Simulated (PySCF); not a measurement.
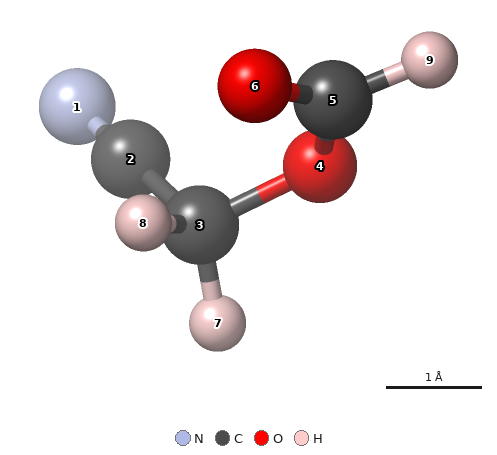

*The starting structure (ball-and-stick view, seen at a tilt; atoms are numbered from 1 in the order of the input).*

Bond lengths as drawn: C–C 1.45 Å, C–H 1.10 Å, C–N 1.14 Å and C–O 1.19 to 1.43 Å.

**Geometry relaxation of C$_{3}$H$_{3}$NO$_{2}$**

C$_{3}$H$_{3}$NO$_{2}$, SMILES N#CCOC=O, computed with PBE0/pcSseg-1 tight geometry optimisation and Hessian, gas phase (PySCF 2.14.0).

**Input**
```
{"job": {"xc": "PBE0", "basis": "pcSseg-1", "grid": 2, "temperatures": [100, 200], "kind": "geom"}, "charge": 0, "multiplicity": 1}
N     -1.772083     2.149051     0.252631
C     -1.337125     1.115154     0.042216
C     -0.770360    -0.191052    -0.227651
O      0.565380    -0.068516    -0.727192
C      1.550591    -0.413164     0.090281
O      1.439186    -0.838067     1.199064
H     -1.365889    -0.696896    -0.995079
H     -0.759704    -0.779630     0.701127
H      2.504250    -0.252906    -0.436117
```

The first line tells a small driver script what to run in PySCF; the rest is the geometry in Å.

Hardware: 1 CPU thread, shared host.

Run as:
```bash
OMP_NUM_THREADS=1 python <driver script> task.json out
```

**Output**
```
step   0  E = -8732.2598797 eV  max force = 1.19258
step   1  E = -8732.2804643 eV  max force = 0.51701
step   2  E = -8732.2793588 eV  max force = 0.19768
step   3  E = -8732.2810416 eV  max force = 0.17414
step   4  E = -8732.2811651 eV  max force = 0.48277
step   5  E = -8732.2819817 eV  max force = 0.05269
step   6  E = -8732.2826026 eV  max force = 0.02863
step   7  E = -8732.2794508 eV  max force = 0.81422
step   8  E = -8732.2829590 eV  max force = 0.03984
step   9  E = -8732.2832049 eV  max force = 0.06135
step  10  E = -8732.2818073 eV  max force = 0.64706
step  11  E = -8732.2836440 eV  max force = 0.06281
step  12  E = -8732.2839082 eV  max force = 0.08323
step  13  E = -8732.2831900 eV  max force = 0.53867
step  14  E = -8732.2843688 eV  max force = 0.08379
step  15  E = -8732.2846015 eV  max force = 0.09491
step  16  E = -8732.2843691 eV  max force = 0.42886
step  17  E = -8732.2850736 eV  max force = 0.07613
step  18  E = -8732.2852576 eV  max force = 0.08165
step  19  E = -8732.2854100 eV  max force = 0.21585
step  20  E = -8732.2856545 eV  max force = 0.06325
step  21  E = -8732.2857363 eV  max force = 0.03034
step  22  E = -8732.2857991 eV  max force = 0.06807
step  23  E = -8732.2858271 eV  max force = 0.00250
step  24  E = -8732.2858290 eV  max force = 0.00109
step  25  E = -8732.2858290 eV  max force = 0.00109
step  26  E = -8732.2858292 eV  max force = 0.00009
harmonic wavenumbers (cm-1): 40.6 182.3 309.1 345.9 362.8 588.3 775.3 936.3 999.8 1037.5 1043.1 1194.8 1308.2 1387.8 1399.6 1449.0 1859.9 2396.1 3092.2 3095.3 3161.3
```

**Trajectory as extended XYZ (Å, eV, eV/Å), 23 of the 27 frames kept, from step=0 to step=26**
```
9
Properties=species:S:1:pos:R:3:forces:R:3 step=0 energy=-8732.25988
N    -1.7721    2.1491    0.2526   -0.5651   1.1926   0.2544
C    -1.3371    1.1152    0.0422    0.5339  -0.8864  -0.2379
C    -0.7704   -0.1911   -0.2277    0.1825  -0.3377   0.1431
O     0.5654   -0.0685   -0.7272   -0.8150   0.2477  -0.5279
C     1.5506   -0.4132    0.0903    0.6926  -0.1602   0.2584
O     1.4392   -0.8381    1.1991   -0.1124  -0.0541   0.2098
H    -1.3659   -0.6969   -0.9951    0.0927  -0.0097   0.0370
H    -0.7597   -0.7796    0.7011   -0.0466   0.0021  -0.1383
H     2.5042   -0.2529   -0.4361    0.0375   0.0057   0.0014
9
Properties=species:S:1:pos:R:3:forces:R:3 step=1 energy=-8732.28046
N    -1.7304    2.1491    0.3041   -0.0060   0.0100   0.0005
C    -1.2993    1.1086    0.0644   -0.0136  -0.0165   0.0205
C    -0.7721   -0.2167   -0.2433   -0.0325  -0.0001  -0.0589
O     0.5471   -0.1216   -0.7688    0.2340  -0.0741   0.1563
C     1.5522   -0.3917    0.0960   -0.2852  -0.0864   0.3583
O     1.4158   -0.7135    1.2425    0.0776   0.1492  -0.5170
H    -1.3860   -0.6823   -1.0204    0.0043   0.0204   0.0335
H    -0.7798   -0.8345    0.6612   -0.0053   0.0017   0.0068
H     2.5067   -0.2734   -0.4365    0.0267  -0.0042   0.0002
9
Properties=species:S:1:pos:R:3:forces:R:3 step=2 energy=-8732.27936
N    -1.8130    2.1597    0.2412    0.0997  -0.1977  -0.0325
C    -1.3357    1.1289    0.0416   -0.1133   0.1888   0.0476
C    -0.7601   -0.1862   -0.2169   -0.0391   0.0327  -0.0622
O     0.5587   -0.0553   -0.7348    0.1486  -0.0185   0.0143
C     1.5638   -0.4243    0.0878   -0.1518   0.0619  -0.1561
O     1.4303   -0.8635    1.1867    0.0428  -0.0637   0.1841
H    -1.3546   -0.6990   -0.9778   -0.0262  -0.0006  -0.0105
H    -0.7531   -0.7762    0.7047    0.0146  -0.0134   0.0428
H     2.5178   -0.2600   -0.4332    0.0247   0.0106  -0.0274
9
Properties=species:S:1:pos:R:3:forces:R:3 step=4 energy=-8732.28117
N    -1.7215    2.1464    0.3151   -0.0328   0.0625   0.0156
C    -1.2957    1.1061    0.0678    0.0573  -0.0819  -0.0253
C    -0.7743   -0.2200   -0.2503    0.0158  -0.0229   0.0399
O     0.5508   -0.1362   -0.7715   -0.0625  -0.0164   0.1104
C     1.5482   -0.3875    0.0992    0.0755  -0.1007   0.3120
O     1.4212   -0.6900    1.2516   -0.0334   0.1422  -0.4828
H    -1.3930   -0.6769   -1.0285    0.0363   0.0130   0.0217
H    -0.7860   -0.8406    0.6543   -0.0155   0.0166  -0.0462
H     2.5044   -0.2773   -0.4385   -0.0407  -0.0123   0.0546
9
Properties=species:S:1:pos:R:3:forces:R:3 step=5 energy=-8732.28198
N    -1.7594    2.1526    0.2822   -0.0262   0.0527   0.0136
C    -1.3134    1.1158    0.0556    0.0247  -0.0450  -0.0073
C    -0.7686   -0.2055   -0.2356    0.0107  -0.0079   0.0078
O     0.5541   -0.1002   -0.7548   -0.0266   0.0071  -0.0293
C     1.5546   -0.4035    0.0939    0.0167  -0.0038  -0.0184
O     1.4247   -0.7681    1.2219   -0.0036  -0.0031   0.0505
H    -1.3762   -0.6879   -1.0058    0.0008   0.0011  -0.0047
H    -0.7714   -0.8118    0.6772   -0.0022  -0.0017  -0.0070
H     2.5098   -0.2673   -0.4354    0.0056   0.0005  -0.0052
9
Properties=species:S:1:pos:R:3:forces:R:3 step=6 energy=-8732.28260
N    -1.7413    2.1503    0.2964   -0.0127   0.0234   0.0069
C    -1.3044    1.1113    0.0614    0.0116  -0.0265  -0.0010
C    -0.7709   -0.2127   -0.2412    0.0070   0.0021   0.0027
O     0.5515   -0.1161   -0.7623   -0.0034  -0.0065   0.0081
C     1.5520   -0.3959    0.0959    0.0055  -0.0168   0.0146
O     1.4212   -0.7326    1.2332   -0.0051   0.0226  -0.0286
H    -1.3830   -0.6833   -1.0152    0.0021   0.0036  -0.0009
H    -0.7786   -0.8259    0.6669   -0.0022  -0.0005  -0.0064
H     2.5077   -0.2710   -0.4359   -0.0029  -0.0014   0.0046
9
Properties=species:S:1:pos:R:3:forces:R:3 step=7 energy=-8732.27945
N    -1.6830    2.1401    0.3475    0.0601  -0.1551  -0.0381
C    -1.2734    1.0953    0.0830   -0.0342   0.0901   0.0264
C    -0.7774   -0.2360   -0.2609   -0.0351   0.0198  -0.0138
O     0.5445   -0.1724   -0.7889    0.1311  -0.0535   0.2726
C     1.5434   -0.3704    0.1020   -0.1232  -0.1004   0.4791
O     1.4069   -0.6038    1.2726    0.0265   0.1712  -0.8142
H    -1.4053   -0.6648   -1.0482    0.0304   0.0226   0.0410
H    -0.8026   -0.8740    0.6304   -0.0089   0.0188  -0.0259
H     2.5012   -0.2899   -0.4382   -0.0466  -0.0135   0.0730
9
Properties=species:S:1:pos:R:3:forces:R:3 step=8 energy=-8732.28296
N    -1.7340    2.1483    0.3041    0.0026  -0.0061   0.0018
C    -1.2993    1.1088    0.0654   -0.0015   0.0004   0.0032
C    -0.7714   -0.2160   -0.2439   -0.0007   0.0026  -0.0029
O     0.5507   -0.1250   -0.7663    0.0081  -0.0086   0.0177
C     1.5509   -0.3921    0.0968    0.0002  -0.0133   0.0154
O     1.4189   -0.7114    1.2390   -0.0034   0.0236  -0.0398
H    -1.3860   -0.6793   -1.0203    0.0018   0.0036   0.0005
H    -0.7825   -0.8337    0.6609   -0.0007  -0.0002  -0.0032
H     2.5070   -0.2756   -0.4365   -0.0063  -0.0019   0.0074
9
Properties=species:S:1:pos:R:3:forces:R:3 step=9 energy=-8732.28320
N    -1.7258    2.1470    0.3105    0.0068  -0.0151   0.0001
C    -1.2951    1.1066    0.0683   -0.0063   0.0062   0.0042
C    -0.7723   -0.2192   -0.2463   -0.0003   0.0068  -0.0029
O     0.5497   -0.1322   -0.7694    0.0160  -0.0124   0.0263
C     1.5497   -0.3886    0.0974   -0.0098  -0.0163   0.0281
O     1.4168   -0.6947    1.2434   -0.0021   0.0285  -0.0614
H    -1.3889   -0.6770   -1.0244    0.0019   0.0039   0.0010
H    -0.7858   -0.8402    0.6562   -0.0010   0.0000  -0.0028
H     2.5061   -0.2777   -0.4365   -0.0051  -0.0016   0.0074
9
Properties=species:S:1:pos:R:3:forces:R:3 step=11 energy=-8732.28364
N    -1.7124    2.1444    0.3213    0.0107  -0.0236  -0.0014
C    -1.2880    1.1028    0.0732   -0.0107   0.0135   0.0050
C    -0.7737   -0.2245   -0.2503    0.0002   0.0091  -0.0028
O     0.5482   -0.1444   -0.7744    0.0202  -0.0133   0.0281
C     1.5476   -0.3828    0.0984   -0.0170  -0.0150   0.0299
O     1.4129   -0.6661    1.2500   -0.0013   0.0266  -0.0628
H    -1.3934   -0.6729   -1.0313    0.0014   0.0037   0.0008
H    -0.7916   -0.8508    0.6484   -0.0010  -0.0002  -0.0019
H     2.5046   -0.2816   -0.4361   -0.0024  -0.0009   0.0052
9
Properties=species:S:1:pos:R:3:forces:R:3 step=12 energy=-8732.28391
N    -1.7035    2.1425    0.3287    0.0124  -0.0276  -0.0024
C    -1.2833    1.1002    0.0765   -0.0117   0.0167   0.0055
C    -0.7746   -0.2279   -0.2529   -0.0015   0.0089  -0.0033
O     0.5473   -0.1527   -0.7778    0.0230  -0.0140   0.0341
C     1.5462   -0.3789    0.0991   -0.0197  -0.0173   0.0427
O     1.4102   -0.6470    1.2544    0.0001   0.0300  -0.0832
H    -1.3963   -0.6702   -1.0358    0.0022   0.0041   0.0019
H    -0.7954   -0.8578    0.6432   -0.0011   0.0003  -0.0024
H     2.5036   -0.2844   -0.4360   -0.0037  -0.0011   0.0072
9
Properties=species:S:1:pos:R:3:forces:R:3 step=13 energy=-8732.28319
N    -1.6501    2.1317    0.3721    0.0434  -0.1129  -0.0266
C    -1.2552    1.0849    0.0952   -0.0311   0.0678   0.0182
C    -0.7801   -0.2483   -0.2686   -0.0244   0.0204  -0.0093
O     0.5417   -0.2016   -0.7970    0.0920  -0.0312   0.1819
C     1.5376   -0.3559    0.1028   -0.0905  -0.0555   0.3192
O     1.3945   -0.5338    1.2793    0.0214   0.0887  -0.5387
H    -1.4134   -0.6542   -1.0627    0.0199   0.0141   0.0263
H    -0.8186   -0.8990    0.6126   -0.0041   0.0130  -0.0157
H     2.4978   -0.2999   -0.4345   -0.0266  -0.0043   0.0446
9
Properties=species:S:1:pos:R:3:forces:R:3 step=14 energy=-8732.28437
N    -1.6889    2.1392    0.3408    0.0107  -0.0237  -0.0018
C    -1.2755    1.0958    0.0817   -0.0091   0.0149   0.0045
C    -0.7759   -0.2334   -0.2572   -0.0029   0.0057  -0.0033
O     0.5459   -0.1663   -0.7828    0.0194  -0.0113   0.0307
C     1.5438   -0.3726    0.0999   -0.0166  -0.0159   0.0460
O     1.4055   -0.6150    1.2606    0.0018   0.0271  -0.0838
H    -1.4007   -0.6655   -1.0432    0.0024   0.0038   0.0022
H    -0.8020   -0.8690    0.6347   -0.0009   0.0005  -0.0027
H     2.5021   -0.2892   -0.4354   -0.0048  -0.0011   0.0082
9
Properties=species:S:1:pos:R:3:forces:R:3 step=15 energy=-8732.28460
N    -1.6796    2.1373    0.3480    0.0115  -0.0267  -0.0029
C    -1.2707    1.0932    0.0848   -0.0099   0.0164   0.0051
C    -0.7769   -0.2368   -0.2597   -0.0032   0.0067  -0.0032
O     0.5450   -0.1745   -0.7858    0.0217  -0.0116   0.0356
C     1.5422   -0.3687    0.1005   -0.0191  -0.0169   0.0520
O     1.4027   -0.5963    1.2641    0.0015   0.0280  -0.0949
H    -1.4035   -0.6629   -1.0475    0.0031   0.0041   0.0030
H    -0.8061   -0.8759    0.6297   -0.0011   0.0009  -0.0031
H     2.5011   -0.2914   -0.4349   -0.0046  -0.0009   0.0084
9
Properties=species:S:1:pos:R:3:forces:R:3 step=17 energy=-8732.28507
N    -1.6612    2.1333    0.3621    0.0098  -0.0244  -0.0032
C    -1.2612    1.0878    0.0909   -0.0086   0.0148   0.0050
C    -0.7787   -0.2436   -0.2645   -0.0025   0.0064  -0.0024
O     0.5433   -0.1909   -0.7912    0.0185  -0.0086   0.0312
C     1.5391   -0.3609    0.1014   -0.0167  -0.0138   0.0402
O     1.3967   -0.5590    1.2698   -0.0004   0.0216  -0.0761
H    -1.4086   -0.6577   -1.0559    0.0032   0.0037   0.0030
H    -0.8144   -0.8892    0.6199   -0.0010   0.0009  -0.0029
H     2.4992   -0.2957   -0.4333   -0.0024  -0.0005   0.0053
9
Properties=species:S:1:pos:R:3:forces:R:3 step=18 energy=-8732.28526
N    -1.6535    2.1312    0.3687    0.0076  -0.0188  -0.0021
C    -1.2570    1.0854    0.0938   -0.0060   0.0110   0.0036
C    -0.7793   -0.2465   -0.2666   -0.0032   0.0042  -0.0020
O     0.5427   -0.1982   -0.7935    0.0154  -0.0072   0.0279
C     1.5378   -0.3576    0.1017   -0.0140  -0.0130   0.0472
O     1.3938   -0.5416    1.2723    0.0022   0.0203  -0.0817
H    -1.4106   -0.6550   -1.0597    0.0030   0.0033   0.0028
H    -0.8181   -0.8951    0.6154   -0.0008   0.0011  -0.0032
H     2.4984   -0.2987   -0.4329   -0.0042  -0.0008   0.0073
9
Properties=species:S:1:pos:R:3:forces:R:3 step=19 energy=-8732.28541
N    -1.6161    2.1230    0.3969    0.0192  -0.0572  -0.0152
C    -1.2375    1.0745    0.1060   -0.0156   0.0347   0.0112
C    -0.7829   -0.2602   -0.2760   -0.0105   0.0114  -0.0040
O     0.5392   -0.2314   -0.8039    0.0425  -0.0083   0.0863
C     1.5315   -0.3420    0.1034   -0.0416  -0.0212   0.1198
O     1.3817   -0.4665    1.2824    0.0038   0.0279  -0.2158
H    -1.4208   -0.6445   -1.0763    0.0104   0.0063   0.0124
H    -0.8354   -0.9219    0.5958   -0.0015   0.0069  -0.0076
H     2.4945   -0.3072   -0.4291   -0.0066  -0.0005   0.0130
9
Properties=species:S:1:pos:R:3:forces:R:3 step=20 energy=-8732.28565
N    -1.6335    2.1251    0.3860   -0.0010   0.0042   0.0029
C    -1.2457    1.0789    0.1015    0.0025  -0.0045  -0.0016
C    -0.7808   -0.2538   -0.2720   -0.0030  -0.0023  -0.0004
O     0.5414   -0.2176   -0.7990    0.0014  -0.0027   0.0070
C     1.5342   -0.3488    0.1023   -0.0013  -0.0065   0.0469
O     1.3859   -0.4948    1.2776    0.0078   0.0109  -0.0633
H    -1.4154   -0.6478   -1.0696    0.0010   0.0013   0.0008
H    -0.8283   -0.9104    0.6037    0.0000   0.0006  -0.0025
H     2.4965   -0.3069   -0.4311   -0.0074  -0.0010   0.0103
9
Properties=species:S:1:pos:R:3:forces:R:3 step=21 energy=-8732.28574
N    -1.6260    2.1240    0.3906    0.0026  -0.0079  -0.0011
C    -1.2422    1.0769    0.1033   -0.0021   0.0045   0.0019
C    -0.7816   -0.2564   -0.2735   -0.0012   0.0015  -0.0006
O     0.5406   -0.2236   -0.8006    0.0059  -0.0018   0.0120
C     1.5330   -0.3459    0.1026   -0.0052  -0.0056   0.0165
O     1.3838   -0.4828    1.2785    0.0000   0.0076  -0.0303
H    -1.4174   -0.6463   -1.0722    0.0014   0.0014   0.0010
H    -0.8316   -0.9150    0.6005   -0.0004   0.0005  -0.0016
H     2.4957   -0.3069   -0.4298   -0.0011  -0.0003   0.0023
9
Properties=species:S:1:pos:R:3:forces:R:3 step=22 energy=-8732.28580
N    -1.6093    2.1187    0.4054   -0.0012   0.0030   0.0008
C    -1.2326    1.0713    0.1100    0.0023  -0.0039  -0.0015
C    -0.7828   -0.2626   -0.2780   -0.0039  -0.0020  -0.0002
O     0.5395   -0.2400   -0.8049    0.0025  -0.0011   0.0102
C     1.5299   -0.3385    0.1030   -0.0034  -0.0032   0.0499
O     1.3770   -0.4428    1.2821    0.0085   0.0051  -0.0681
H    -1.4211   -0.6400   -1.0806    0.0016   0.0008   0.0022
H    -0.8404   -0.9280    0.5905    0.0003   0.0019  -0.0025
H     2.4941   -0.3143   -0.4281   -0.0068  -0.0006   0.0094
9
Properties=species:S:1:pos:R:3:forces:R:3 step=24 energy=-8732.28583
N    -1.6110    2.1194    0.4034   -0.0004   0.0005   0.0001
C    -1.2337    1.0720    0.1090    0.0003  -0.0006  -0.0001
C    -0.7828   -0.2619   -0.2774    0.0000  -0.0001   0.0000
O     0.5396   -0.2381   -0.8043   -0.0002   0.0003   0.0002
C     1.5303   -0.3393    0.1029    0.0004  -0.0006   0.0007
O     1.3779   -0.4482    1.2810    0.0000   0.0005  -0.0011
H    -1.4208   -0.6409   -1.0794    0.0001   0.0001  -0.0001
H    -0.8395   -0.9263    0.5918    0.0000   0.0000  -0.0001
H     2.4943   -0.3127   -0.4279   -0.0002  -0.0001   0.0003
9
Properties=species:S:1:pos:R:3:forces:R:3 step=25 energy=-8732.28583
N    -1.6110    2.1194    0.4034   -0.0004   0.0005   0.0001
C    -1.2337    1.0720    0.1090    0.0003  -0.0006  -0.0001
C    -0.7828   -0.2619   -0.2774    0.0000  -0.0001   0.0000
O     0.5396   -0.2381   -0.8043   -0.0002   0.0003   0.0002
C     1.5303   -0.3393    0.1029    0.0004  -0.0006   0.0007
O     1.3779   -0.4482    1.2810    0.0000   0.0005  -0.0011
H    -1.4208   -0.6409   -1.0794    0.0001   0.0001  -0.0001
H    -0.8395   -0.9263    0.5918    0.0000   0.0000  -0.0001
H     2.4943   -0.3127   -0.4279   -0.0002  -0.0001   0.0003
9
Properties=species:S:1:pos:R:3:forces:R:3 step=26 energy=-8732.28583
N    -1.6106    2.1192    0.4040    0.0000   0.0000   0.0000
C    -1.2334    1.0718    0.1093    0.0000   0.0000   0.0000
C    -0.7828   -0.2621   -0.2775    0.0000   0.0000   0.0000
O     0.5396   -0.2386   -0.8044    0.0000   0.0000   0.0000
C     1.5302   -0.3391    0.1029    0.0000   0.0000   0.0001
O     1.3777   -0.4466    1.2811    0.0000   0.0000   0.0000
H    -1.4208   -0.6406   -1.0797    0.0000   0.0000  -0.0001
H    -0.8398   -0.9268    0.5914    0.0000   0.0000   0.0000
H     2.4943   -0.3132   -0.4278    0.0000   0.0000   0.0001
```

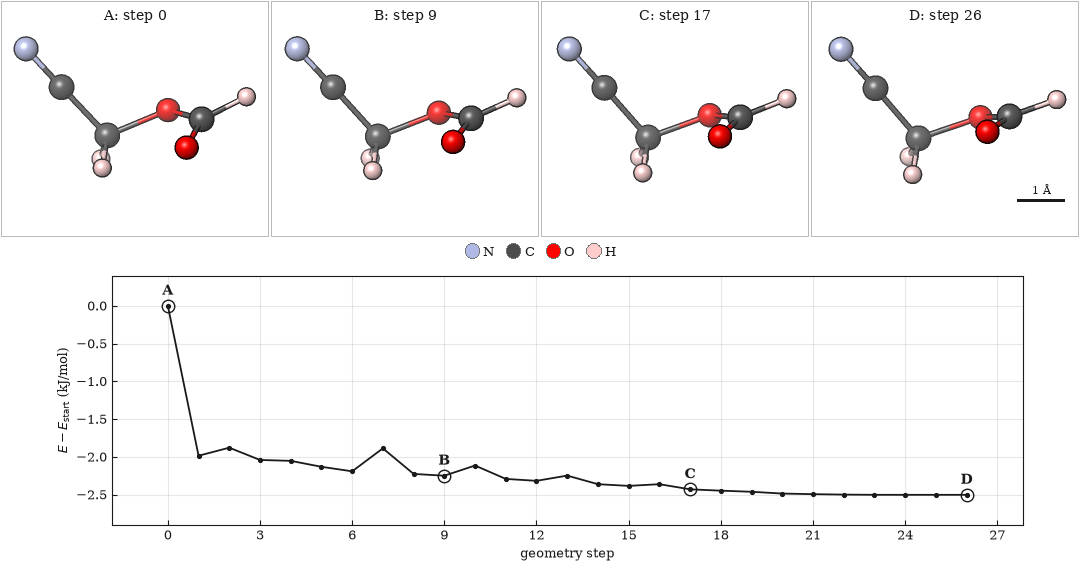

*Frames of the relaxation (ball-and-stick view, seen at a tilt) above the curves, on which the letters mark them (steps are counted from 0).*

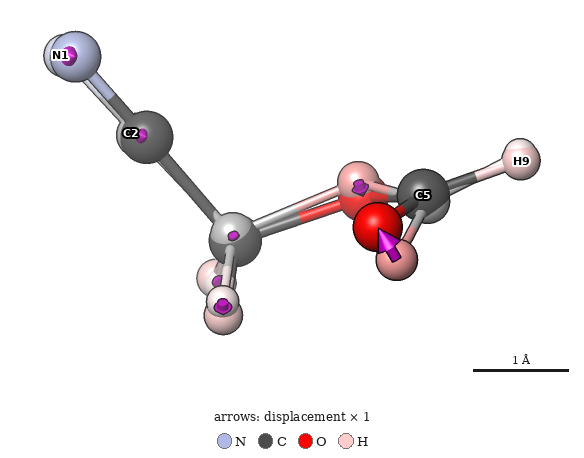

*Start (faint) and end (solid) with the displacements as pink arrows, at true length (ball-and-stick view, seen at a tilt). The two geometries are laid on each other by the best rigid fit.*

The largest move after the best rigid fit is that of O6, 0.41 Å. Largest moves by element: O 0.41 Å, N 0.22 Å, H 0.20 Å, C 0.13 Å. Among the contacts that change: O4–C5 1.326 → 1.347 Å, C2–C3 1.449 → 1.460 Å, N1–C2 1.141 → 1.152 Å, C3–O4 1.431 → 1.424 Å. The energy falls by 2.50 kJ/mol in 26 geometry steps. Largest force component: 1.2 eV/Å at the start, under 0.0001 eV/Å at the end. (Atoms are counted from 1 in the order of the input.)

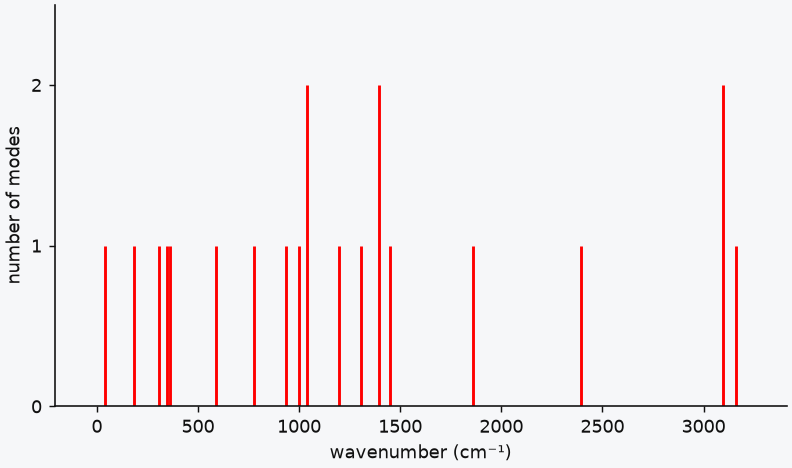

*Harmonic vibrational wavenumbers from the force constants; neighbouring modes closer than 14 cm⁻¹ are counted in one stick.*

21 modes from 41 to 3161 cm⁻¹, none imaginary.

**Summary**

| quantity | value |
| --- | --- |
| outcome | converged |
| wavenumbers, lowest and highest | 41 and 3161 cm⁻¹ |
| wall time | 17 min |
| peak memory | 0.61 GiB |

Hardware: one thread of Arm Neoverse N1. The machine was shared with other jobs.
